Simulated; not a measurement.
# Si, Si64Ni defect cell, CuSi64 defect cell: relaxing cell and atoms, single point and relaxing the atoms, part 3 of 4

The task, for Si, Si64Ni defect cell, CuSi64 defect cell: 6 runs in a chain (relaxing cell and atoms, single point and relaxing the atoms).

DFT PBE, scalar-relativistic, plane waves, PAW.

## Step 6: Relaxing the atoms: CuSi64 defect cell, charge +1

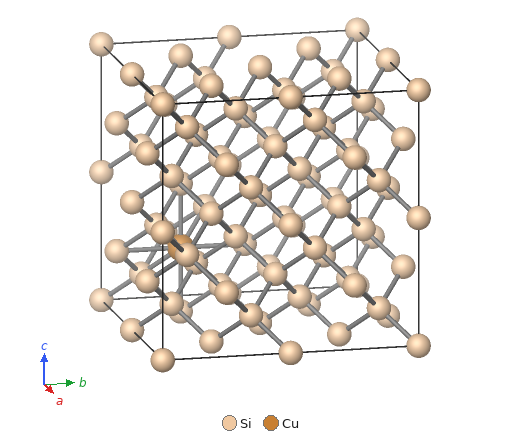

The structure of this step (silicon light orange, copper orange).

It takes the final geometry of step 3: Cu added.

input.yaml reads:

```yaml
crystal:
  lattice:
    - [10.9403657457, 0.0, 0.0]
    - [0.0, 10.9403657457, 0.0]
    - [0.0, 0.0, 10.9403657457]
  atoms:
    - { symbol: Si, position: [0.5, 0.0, 0.0] }
    - { symbol: Si, position: [0.75, 0.25, 0.0] }
    - { symbol: Si, position: [0.75, 0.0, 0.25] }
    - { symbol: Si, position: [0.0, 0.0, 0.0] }
    - { symbol: Si, position: [0.25, 0.25, 0.0] }
    - { symbol: Si, position: [0.5, 0.5, 0.0] }
    - { symbol: Si, position: [0.75, 0.75, 0.0] }
    - { symbol: Si, position: [0.25, 0.0, 0.25] }
    - { symbol: Si, position: [0.5, 0.25, 0.25] }
    - { symbol: Si, position: [0.75, 0.5, 0.25] }
    - { symbol: Si, position: [0.5, 0.0, 0.5] }
    - { symbol: Si, position: [0.75, 0.25, 0.5] }
    - { symbol: Si, position: [0.75, 0.0, 0.75] }
    - { symbol: Si, position: [0.0, 0.5, 0.0] }
    - { symbol: Si, position: [0.25, 0.75, 0.0] }
    - { symbol: Si, position: [0.0, 0.25, 0.25] }
    - { symbol: Si, position: [0.25, 0.5, 0.25] }
    - { symbol: Si, position: [0.5, 0.75, 0.25] }
    - { symbol: Si, position: [0.0, 0.0, 0.5] }
    - { symbol: Si, position: [0.25, 0.25, 0.5] }
    - { symbol: Si, position: [0.5, 0.5, 0.5] }
    - { symbol: Si, position: [0.75, 0.75, 0.5] }
    - { symbol: Si, position: [0.25, 0.0, 0.75] }
    - { symbol: Si, position: [0.5, 0.25, 0.75] }
    - { symbol: Si, position: [0.75, 0.5, 0.75] }
    - { symbol: Si, position: [0.0, 0.75, 0.25] }
    - { symbol: Si, position: [0.0, 0.5, 0.5] }
    - { symbol: Si, position: [0.25, 0.75, 0.5] }
    - { symbol: Si, position: [0.0, 0.25, 0.75] }
    - { symbol: Si, position: [0.25, 0.5, 0.75] }
    - { symbol: Si, position: [0.5, 0.75, 0.75] }
    - { symbol: Si, position: [0.0, 0.75, 0.75] }
    - { symbol: Si, position: [0.625, 0.125, 0.125] }
    - { symbol: Si, position: [0.875, 0.375, 0.125] }
    - { symbol: Si, position: [0.875, 0.125, 0.375] }
    - { symbol: Si, position: [0.125, 0.125, 0.125] }
    - { symbol: Si, position: [0.375, 0.375, 0.125] }
    - { symbol: Si, position: [0.625, 0.625, 0.125] }
    - { symbol: Si, position: [0.875, 0.875, 0.125] }
    - { symbol: Si, position: [0.375, 0.125, 0.375] }
    - { symbol: Si, position: [0.625, 0.375, 0.375] }
    - { symbol: Si, position: [0.875, 0.625, 0.375] }
    - { symbol: Si, position: [0.625, 0.125, 0.625] }
    - { symbol: Si, position: [0.875, 0.375, 0.625] }
    - { symbol: Si, position: [0.875, 0.125, 0.875] }
    - { symbol: Si, position: [0.125, 0.625, 0.125] }
    - { symbol: Si, position: [0.375, 0.875, 0.125] }
    - { symbol: Si, position: [0.125, 0.375, 0.375] }
    - { symbol: Si, position: [0.375, 0.625, 0.375] }
    - { symbol: Si, position: [0.625, 0.875, 0.375] }
    - { symbol: Si, position: [0.125, 0.125, 0.625] }
    - { symbol: Si, position: [0.375, 0.375, 0.625] }
    - { symbol: Si, position: [0.625, 0.625, 0.625] }
    - { symbol: Si, position: [0.875, 0.875, 0.625] }
    - { symbol: Si, position: [0.375, 0.125, 0.875] }
    - { symbol: Si, position: [0.625, 0.375, 0.875] }
    - { symbol: Si, position: [0.875, 0.625, 0.875] }
    - { symbol: Si, position: [0.125, 0.875, 0.375] }
    - { symbol: Si, position: [0.125, 0.625, 0.625] }
    - { symbol: Si, position: [0.375, 0.875, 0.625] }
    - { symbol: Si, position: [0.125, 0.375, 0.875] }
    - { symbol: Si, position: [0.375, 0.625, 0.875] }
    - { symbol: Si, position: [0.625, 0.875, 0.875] }
    - { symbol: Si, position: [0.125, 0.875, 0.875] }
    - { symbol: Cu, position: [0.25, 0.25, 0.25] }
total_charge: 1
scf:
  occupations: { method: gaussian, width: 0.02 }
output:
  forces: true
  stress: false
  eigenvalues: true
hamiltonian:
  xc: pbe
kpoints:
  mp_grid: { grid: [2, 2, 2], shift: [0.5, 0.5, 0.5] }
relax:
  f_tol: 0.02
  adjacent_minimum: "off"
  escape_saddle: false
```

Command:

```
> dft run input.yaml --threads 4 --pin off --max-ram 14336MiB --backend cpu --events-out ev --progress --plain --runs-dir out
```

The log of the run:

```text
Warning: RAYON_NUM_THREADS=4 ignored (pool sized by the plan → 4); use --threads N
Engine: dft, x86_64-unknown-linux-gnu
Pseudopotentials: kind: paw
Pseudopotential: Si, paw, valence charge 4, recommended cutoff 420 eV (normal), Si.paw
Pseudopotential: Cu, paw, valence charge 19, recommended cutoff 420 eV (normal), Cu.paw
Functional definition: PBE
  parameter kappa = 0.804
  parameter beta = 0.06672455060314922
  exchange = pbe_x(kappa = kappa, mu = beta*pi^2/3)
  correlation = pbe_c(beta = beta)
Crystal: 65 atoms, lattice volume = 1309.470 Å³
Basis set: ecut = 420 eV, 25677 PW (Γ), exchange–correlation on 150×150×150 points (8 copies of the dense FFT grid, shifted against one another)
Bands: 202, of which v1, the nominal top of the filled ones, is band 137 counted from 1 (136 counted from 0)
Symmetry: 24 space group operations
Space group: P-43m (ITA 215), of the structure as read, at distance tolerance 1.1e-4 Å
k-points: 1 of 8 (time reversal used)
Non-local potential: Si, projectors of the file, l = 0: 2, l = 1: 2, l = 2: 2
Non-local potential: Cu, projectors of the file, l = 0: 3, l = 1: 2, l = 2: 3, l = 3: 1
PAW form: soft (Blöchl's): semilocal exchange-correlation on the pseudo side does not see the compensation charge
PAW one-centre angular grid: Si, 110 points (default); XC on 64 Gauss nodes
PAW one-centre angular grid: Cu, 590 points (default); XC on 64 Gauss nodes
Initial density: superposition of atomic densities (neutral atoms scaled as one to the charged cell's electrons: chi_scale 0, normalization atom), corrected by the library's trained network
Initial wavefunctions: pseudopotential atomic-orbital guess
Functional: x = pbe(κ = 0.804, μ = 0.2195149727645171), c = pbe(β = 0.06672455060314922)
SCF iter   1: F=—  HF=-47322.288133 eV  |F-HF|=—  |Δ(HF+E_count)|=         —  Δρ=1.15e-2  dr2=1.73e0  ethr=1.77e-3  ⟨swp⟩=6.0  Hψ=919  notcnv=0  defer=41
preconditioner: auto → Resta (q_TF=auto, 2.102 Å⁻¹)  ε∞=5.6  [insulator: Δε(μ)=0.793 eV  Ē_g=7.800 eV  σ=0.020 eV  W_gap=1.00  n_scr=202 (ndim 8)  ℏωp=16.7 eV  f_vac=0.000  D(μ)=0.00/eV (n_scr^D=0)  ε∞_Penn≈5.6]
SCF iter   2: F=—  HF=-47322.316959 eV  |F-HF|=—  |Δ(HF+E_count)|=   2.88e-2  Δρ=1.36e-2  dr2=1.54e0  ethr=6.32e-4  ⟨swp⟩=3.0  Hψ=384  notcnv=0  defer=58
SCF iter   3: F=—  HF=-47322.009255 eV  |F-HF|=—  |Δ(HF+E_count)|=   3.08e-1  Δρ=1.45e-3  dr2=2.24e-2  ethr=5.64e-4  ⟨swp⟩=2.0  Hψ=377  notcnv=0  defer=58
SCF iter   4: F=—  HF=-47322.004282 eV  |F-HF|=—  |Δ(HF+E_count)|=   4.97e-3  Δρ=2.04e-3  dr2=4.40e-2  ethr=8.16e-6  ⟨swp⟩=3.0  Hψ=295  notcnv=0  defer=58
SCF iter   5: F=—  HF=-47322.000714 eV  |F-HF|=—  |Δ(HF+E_count)|=   3.57e-3  Δρ=3.62e-4  dr2=2.27e-3  ethr=8.16e-6  ⟨swp⟩=2.0  Hψ=288  notcnv=0  defer=58
SCF iter   6: F=—  HF=-47322.000062 eV  |F-HF|=—  |Δ(HF+E_count)|=   6.52e-4  Δρ=1.44e-4  dr2=2.15e-4  ethr=8.28e-7  ⟨swp⟩=2.0  Hψ=339  notcnv=0  defer=58
SCF iter   7: F=—  HF=-47322.000039 eV  |F-HF|=—  |Δ(HF+E_count)|=   2.26e-5  Δρ=5.15e-5  dr2=2.98e-5  ethr=7.85e-8  ⟨swp⟩=2.0  Hψ=187  notcnv=0  defer=58
SCF iter   8: F=-47322.000036 eV  HF=-47322.000036 eV  |F-HF|=2.03e-7  |Δ(HF+E_count)|=   3.11e-6  Δρ=5.89e-6  dr2=5.77e-7  ethr=3.65e-9  ⟨swp⟩=17.0  Hψ=1236  notcnv=0
SCF 1 converged in 8 iterations: F = -47322.000036 eV  dr2 = 5.77e-7
relax step   1: F+E_penalty+E_count = -47322.00003573 eV  Δ(F+E_penalty+E_count) = +0.000e0 eV  max|allowed force component| = 5.153e-1 eV/Å  Δτ_max = 0.0000 Å  (8 SCF iters, dr2 threshold 1.00e-5 eV, accepted)
[... 12 lines left out ...]
relax step   2: F+E_penalty+E_count = -47322.16054836 eV  Δ(F+E_penalty+E_count) = -1.605e-1 eV  max|allowed force component| = 1.695e-1 eV/Å  Δτ_max = 0.0504 Å  (6 SCF iters, dr2 threshold 1.66e-5 eV, accepted)
[... 9 lines left out ...]
relax step   3: F+E_penalty+E_count = -47322.17408839 eV  Δ(F+E_penalty+E_count) = -1.354e-2 eV  max|allowed force component| = 1.649e-2 eV/Å  Δτ_max = 0.0220 Å  (6 SCF iters, dr2 threshold 1.79e-6 eV, accepted)
[... 13 lines left out ...]
relax step   4: F+E_penalty+E_count = -47322.17408841 eV  Δ(F+E_penalty+E_count) = -2.288e-8 eV  max|allowed force component| = 1.651e-2 eV/Å  Δτ_max = 0.0000 Å  (6 SCF iters, accepted)
SCF converged after 6 iterations
Free energy (F): -47322.174088 eV
Harris-Foulkes:  -47322.174088 eV  (|F-HF|=7.28e-12)
Internal energy: -47322.174088 eV  (E = F + TS)
E sigma→0 (E₀):  -47322.174088 eV
Fermi energy:    6.370442 eV
--- Per-component energies (eV) ---
  E_band       = -276.486937
  E_kinetic    = 2858.522158
  E_local      = -10014.472009  (includes V_loc(G=0)·N_el)
  E_nonlocal   = 2047.923013
  E_hartree    = 4268.268304
  E_xc         = -3605.734263
  E_vxc        = -3086.645349  (∫ρ·V_xc dr)
  E_paw        = -34484.391741  (= ΣΔE_a)
  E_vpaw       = -618.351957  (= ΣTr[D̂ρ^β])
  E_aug_tail   = 0.000648  (compensation charges beyond the density's cutoff)
  E_ewald      = -8392.290199
  E_smearing   = -0.000000  (= −TS)
  E_closure    = 0.000000  (closes the sum)
  E_deformation_potential = 12.503508  (in the stress; not in F)
  Σ components = -47322.174088   (vs F -47322.174088, Δ=0.00e0)
--- Forces (eV/Å), atoms counted from 1 ---
  atom   1  Si     0.00364460    -0.00364460    -0.00364460
  atom   2  Si    -0.00000000     0.00000000     0.00606710
  atom   3  Si    -0.00000000     0.00606710    -0.00000000
  atom   4  Si     0.00856363     0.00856363     0.00856363
  atom   5  Si    -0.00000000     0.00000000    -0.01650834
  atom   6  Si    -0.00856363    -0.00856363     0.00856363
  atom   7  Si    -0.00000000     0.00000000     0.00828285
  atom   8  Si    -0.00000000    -0.01650834    -0.00000000
  atom   9  Si     0.01650834     0.00000000     0.00000000
  atom  10  Si    -0.00000000    -0.00606710     0.00000000
  atom  11  Si    -0.00856363     0.00856363    -0.00856363
  atom  12  Si    -0.00000000     0.00000000    -0.00606710
  atom  13  Si    -0.00000000     0.00828285    -0.00000000
  atom  14  Si    -0.00364460     0.00364460    -0.00364460
  atom  15  Si    -0.00000000     0.00000000     0.00606710
  atom  16  Si    -0.01650834     0.00000000     0.00000000
  atom  17  Si    -0.00000000     0.01650834     0.00000000
  atom  18  Si    -0.00606710     0.00000000    -0.00000000
  atom  19  Si    -0.00364460    -0.00364460     0.00364460
  atom  20  Si    -0.00000000     0.00000000     0.01650834
  atom  21  Si     0.00364460     0.00364460     0.00364460
  atom  22  Si    -0.00000000     0.00000000    -0.00828285
  atom  23  Si    -0.00000000     0.00606710     0.00000000
  atom  24  Si    -0.00606710     0.00000000     0.00000000
  atom  25  Si    -0.00000000    -0.00828285    -0.00000000
  atom  26  Si     0.00606710     0.00000000     0.00000000
  atom  27  Si     0.00856363    -0.00856363    -0.00856363
  atom  28  Si    -0.00000000    -0.00000000    -0.00606710
  atom  29  Si     0.00606710     0.00000000     0.00000000
  atom  30  Si    -0.00000000    -0.00606710    -0.00000000
  atom  31  Si    -0.00828285     0.00000000    -0.00000000
  atom  32  Si     0.00828285     0.00000000     0.00000000
  atom  33  Si     0.00025372     0.00378194     0.00378194
  atom  34  Si    -0.00025372    -0.00378194     0.00378194
  atom  35  Si    -0.00025372     0.00378194    -0.00378194
  atom  36  Si    -0.00466741    -0.00466741    -0.00466741
  atom  37  Si     0.00466741     0.00466741    -0.00466741
  atom  38  Si     0.00444519     0.00444519    -0.00425020
  atom  39  Si    -0.00444519    -0.00444519    -0.00425020
  atom  40  Si     0.00466741    -0.00466741     0.00466741
  atom  41  Si     0.00025372    -0.00378194    -0.00378194
  atom  42  Si    -0.00444519     0.00444519     0.00425020
  atom  43  Si     0.00444519    -0.00425020     0.00444519
  atom  44  Si    -0.00444519     0.00425020     0.00444519
  atom  45  Si    -0.00444519    -0.00425020    -0.00444519
  atom  46  Si     0.00378194     0.00025372     0.00378194
  atom  47  Si    -0.00378194    -0.00025372     0.00378194
  atom  48  Si    -0.00466741     0.00466741     0.00466741
  atom  49  Si    -0.00378194     0.00025372    -0.00378194
  atom  50  Si     0.00444519    -0.00444519     0.00425020
  atom  51  Si     0.00378194     0.00378194     0.00025372
  atom  52  Si    -0.00378194    -0.00378194     0.00025372
  atom  53  Si    -0.00131042    -0.00131042    -0.00131042
  atom  54  Si     0.00131042     0.00131042    -0.00131042
  atom  55  Si    -0.00378194     0.00378194    -0.00025372
  atom  56  Si     0.00444519     0.00425020    -0.00444519
  atom  57  Si     0.00131042    -0.00131042     0.00131042
  atom  58  Si     0.00378194    -0.00025372    -0.00378194
  atom  59  Si    -0.00425020     0.00444519     0.00444519
  atom  60  Si     0.00425020    -0.00444519     0.00444519
  atom  61  Si     0.00378194    -0.00378194    -0.00025372
  atom  62  Si     0.00425020     0.00444519    -0.00444519
  atom  63  Si    -0.00131042     0.00131042     0.00131042
  atom  64  Si    -0.00425020    -0.00444519    -0.00444519
  atom  65  Cu     0.00000000    -0.00000000     0.00000000
  max |Σ_I F_I| component: 1.75e-16 eV/Å
--- Band table (eV) ---
  k-point 0: bands = ["-106.9558", "-64.3478", "-64.3478", "-64.3478", "-5.5059", "-5.0461", "-4.9076", "-4.9076", "-4.4988", "-4.4099", "-4.4099", "-4.0109", "-3.9814", "-3.8809", "-3.8809", "-3.5437", "-3.5289", "-3.5289", "-3.4638", "-3.4638", "-3.4336", "-3.2936", "-3.2732", "-3.2732", "-2.8495", "-2.7768", "-2.7768", "-2.4680", "-2.4578", "-2.4578", "-2.2875", "-2.2656", "-2.2656", "-2.2408", "-2.2408", "-2.2123", "-0.8232", "-0.8232", "-0.7886", "-0.7162", "-0.7162", "-0.7098", "-0.6759", "-0.5943", "-0.5943", "-0.5570", "-0.5013", "-0.5013", "-0.4668", "-0.4041", "-0.4041", "0.2580", "0.2979", "0.3161", "0.3161", "0.3612", "0.3612", "0.4079", "1.1850", "1.1860", "1.1860", "1.5090", "1.5147", "1.5147", "1.8579", "2.0572", "2.0572", "2.1610", "2.1610", "2.2012", "2.2012", "2.2054", "2.2233", "2.3862", "2.3862", "2.4732", "2.6165", "2.6165", "2.7482", "2.8060", "2.8394", "2.8394", "2.9293", "2.9293", "2.9312", "2.9872", "3.0077", "3.0077", "3.2040", "3.2094", "3.2094", "3.2863", "3.2863", "3.3025", "3.3954", "3.3954", "3.5402", "3.5402", "3.5478", "3.5697", "3.6040", "3.6040", "3.8912", "3.9189", "3.9189", "3.9887", "3.9887", "4.0225", "4.0303", "4.0403", "4.0403", "4.2789", "4.2789", "4.2815", "4.3131", "4.3279", "4.3279", "4.3480", "4.4479", "4.4479", "4.6151", "4.6636", "4.6936", "4.6936", "4.9046", "4.9209", "4.9209", "4.9646", "4.9918", "4.9918", "5.1700", "5.1700", "5.4314", "5.4900", "5.4900", "5.9161", "5.9161", "6.8245", "7.1245", "7.1245", "7.4054", "7.5692", "7.5692", "7.7063", "7.8698", "8.0058", "8.0058", "8.0203", "8.1679", "8.1679", "8.2281", "8.2963", "8.3246", "8.3246", "8.3492", "8.3492", "8.4638", "8.5234", "8.5234", "8.5861", "8.5861", "8.5936", "8.6214", "8.7912", "8.8029", "8.8029", "8.8852", "8.9805", "8.9805", "9.0376", "9.0376", "9.0636", "9.0824", "9.0875", "9.0875", "9.1563", "9.1563", "9.5195", "9.5195", "9.5467", "9.6546", "9.6546", "9.6686", "9.6832", "9.6832", "9.7148", "9.7161", "9.7161", "9.7508", "9.8178", "9.8178", "9.8375", "9.8375", "9.8536", "9.9647", "10.0359", "10.0359", "10.2300", "10.2300", "10.2877", "10.3539", "10.4449"]
--- Relaxed structure (4 steps of the walk, 4 accepted, 0 SCFs on fresh bases) ---
  F+E_penalty+E_count = -47322.17408841 eV   max|allowed force component| = 1.651e-2 eV/Å
  atoms:
    - { symbol: Si, position: [0.5003841191425383, -0.00038411914253827566, -0.0003841191425382756] }
    - { symbol: Si, position: [0.75, 0.25, 0.0002404204678745187] }
    - { symbol: Si, position: [0.75, 0.00024042046787451865, 0.25] }
    - { symbol: Si, position: [-0.0033800001122476905, -0.0033800001122476905, -0.0033800001122476896] }
    - { symbol: Si, position: [0.25, 0.25, -0.0014924234441934842] }
    - { symbol: Si, position: [0.5033800001122477, 0.5033800001122477, -0.0033800001122476896] }
    - { symbol: Si, position: [0.75, 0.75, -0.0004045305154249477] }
    - { symbol: Si, position: [0.25, -0.0014924234441934842, 0.25] }
    - { symbol: Si, position: [0.5014924234441934, 0.25, 0.25] }
    - { symbol: Si, position: [0.75, 0.4997595795321255, 0.25] }
    - { symbol: Si, position: [0.5033800001122477, -0.0033800001122476905, 0.5033800001122477] }
    - { symbol: Si, position: [0.75, 0.25, 0.4997595795321255] }
    - { symbol: Si, position: [0.75, -0.0004045305154249476, 0.75] }
    - { symbol: Si, position: [-0.00038411914253827576, 0.5003841191425383, -0.0003841191425382755] }
    - { symbol: Si, position: [0.25, 0.75, 0.00024042046787451873] }
    - { symbol: Si, position: [-0.0014924234441934842, 0.25, 0.25] }
    - { symbol: Si, position: [0.25, 0.5014924234441934, 0.25] }
    - { symbol: Si, position: [0.4997595795321255, 0.75, 0.25] }
    - { symbol: Si, position: [-0.00038411914253827566, -0.0003841191425382759, 0.5003841191425383] }
    - { symbol: Si, position: [0.25, 0.25, 0.5014924234441934] }
    - { symbol: Si, position: [0.5003841191425383, 0.5003841191425383, 0.5003841191425383] }
    - { symbol: Si, position: [0.75, 0.75, 0.5004045305154249] }
    - { symbol: Si, position: [0.25, 0.00024042046787451865, 0.75] }
    - { symbol: Si, position: [0.4997595795321255, 0.25, 0.75] }
    - { symbol: Si, position: [0.75, 0.5004045305154249, 0.75] }
    - { symbol: Si, position: [0.00024042046787451873, 0.75, 0.25] }
    - { symbol: Si, position: [-0.003380000112247691, 0.5033800001122477, 0.5033800001122477] }
    - { symbol: Si, position: [0.25, 0.75, 0.4997595795321255] }
    - { symbol: Si, position: [0.00024042046787451873, 0.25, 0.75] }
    - { symbol: Si, position: [0.25, 0.4997595795321255, 0.75] }
    - { symbol: Si, position: [0.5004045305154249, 0.75, 0.75] }
    - { symbol: Si, position: [-0.0004045305154249477, 0.75, 0.75] }
    - { symbol: Si, position: [0.6250388109286964, 0.1242576657806569, 0.1242576657806569] }
    - { symbol: Si, position: [0.8749611890713035, 0.3757423342193431, 0.1242576657806569] }
    - { symbol: Si, position: [0.8749611890713035, 0.1242576657806569, 0.3757423342193431] }
    - { symbol: Si, position: [0.12118735946377361, 0.12118735946377361, 0.12118735946377361] }
    - { symbol: Si, position: [0.37881264053622643, 0.37881264053622643, 0.12118735946377361] }
    - { symbol: Si, position: [0.6257822850563275, 0.6257822850563275, 0.12559954039971283] }
    - { symbol: Si, position: [0.8742177149436723, 0.8742177149436723, 0.12559954039971283] }
    - { symbol: Si, position: [0.37881264053622643, 0.12118735946377361, 0.37881264053622643] }
    - { symbol: Si, position: [0.6250388109286964, 0.3757423342193431, 0.3757423342193431] }
    - { symbol: Si, position: [0.8742177149436723, 0.6257822850563275, 0.37440045960028717] }
    - { symbol: Si, position: [0.6257822850563275, 0.12559954039971283, 0.6257822850563275] }
    - { symbol: Si, position: [0.8742177149436723, 0.37440045960028717, 0.6257822850563275] }
    - { symbol: Si, position: [0.8742177149436723, 0.12559954039971283, 0.8742177149436723] }
    - { symbol: Si, position: [0.1242576657806569, 0.6250388109286964, 0.1242576657806569] }
    - { symbol: Si, position: [0.3757423342193431, 0.8749611890713035, 0.1242576657806569] }
    - { symbol: Si, position: [0.12118735946377361, 0.37881264053622643, 0.37881264053622643] }
    - { symbol: Si, position: [0.3757423342193431, 0.6250388109286964, 0.3757423342193431] }
    - { symbol: Si, position: [0.6257822850563275, 0.8742177149436723, 0.37440045960028717] }
    - { symbol: Si, position: [0.1242576657806569, 0.1242576657806569, 0.6250388109286964] }
    - { symbol: Si, position: [0.3757423342193431, 0.3757423342193431, 0.6250388109286964] }
    - { symbol: Si, position: [0.6251654098484404, 0.6251654098484404, 0.6251654098484404] }
    - { symbol: Si, position: [0.8748345901515596, 0.8748345901515596, 0.6251654098484404] }
    - { symbol: Si, position: [0.3757423342193431, 0.1242576657806569, 0.8749611890713035] }
    - { symbol: Si, position: [0.6257822850563275, 0.37440045960028717, 0.8742177149436723] }
    - { symbol: Si, position: [0.8748345901515596, 0.6251654098484404, 0.8748345901515596] }
    - { symbol: Si, position: [0.1242576657806569, 0.8749611890713035, 0.3757423342193431] }
    - { symbol: Si, position: [0.12559954039971283, 0.6257822850563275, 0.6257822850563275] }
    - { symbol: Si, position: [0.37440045960028717, 0.8742177149436723, 0.6257822850563275] }
    - { symbol: Si, position: [0.1242576657806569, 0.3757423342193431, 0.8749611890713035] }
    - { symbol: Si, position: [0.37440045960028717, 0.6257822850563275, 0.8742177149436723] }
    - { symbol: Si, position: [0.6251654098484404, 0.8748345901515596, 0.8748345901515596] }
    - { symbol: Si, position: [0.12559954039971283, 0.8742177149436723, 0.8742177149436723] }
    - { symbol: Cu, position: [0.25, 0.25, 0.25] }
```

Wall time 57 s (4 threads of Intel Xeon at 2.70GHz, shared host); peak memory 1.7 GiB.

The steps of the relaxation:

| step | energy from step 1 (eV/cell) | largest force component (eV/Å) |
| --- | --- | --- |
| 1 | 0.0000 | 0.5153 |
| 2 | -0.1605 | 0.1695 |
| 3 | -0.1741 | 0.0165 |
| 4 | -0.1741 | 0.0165 |

Step 1 is the start.

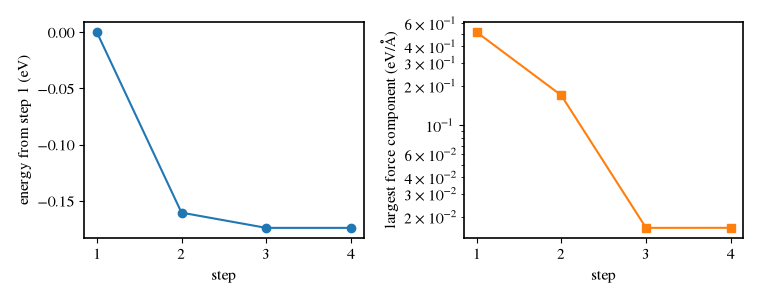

Energy and largest force along the relaxation.

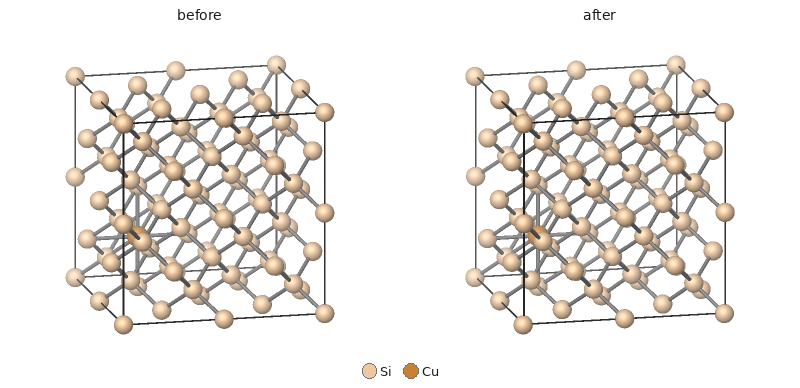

Before and after, at one scale. The change is too small to see at this scale.

(Continued in part 4 of 4.)
